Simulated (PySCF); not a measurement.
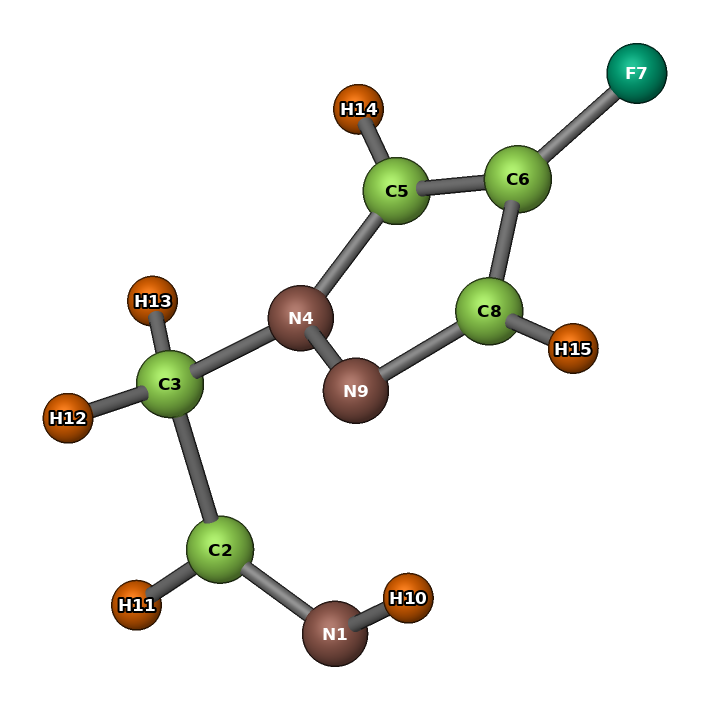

The questions are on isotropic NMR shieldings of the C atoms. Geometry: a frame of a GFN2-xTB molecular-dynamics simulation, not a minimum. Level of theory: GIAO PBE0/pcSseg-1 NMR shielding, non-relativistic, gas phase (PySCF 2.14.0).

### Which C atom is the most shielded (lowest chemical shift)?

C3 (127.5 ppm).

### Which C atom is the least shielded (highest chemical shift)?

C2 (21.1 ppm).

### How wide is the range of C shifts?

106.4 ppm.

Give the isotropic NMR shieldings of the C atoms atom by atom.

| atom | σ (ppm) |
| --- | --- |
| C2 | 21.1 |
| C3 | 127.5 |
| C5 | 66.1 |
| C6 | 30.2 |
| C8 | 51.9 |

Run time: the PBE0/pcSseg-1 NMR shielding run behind this (15 atoms in its input) took 54 s (wall time) on one thread (processor not recorded).
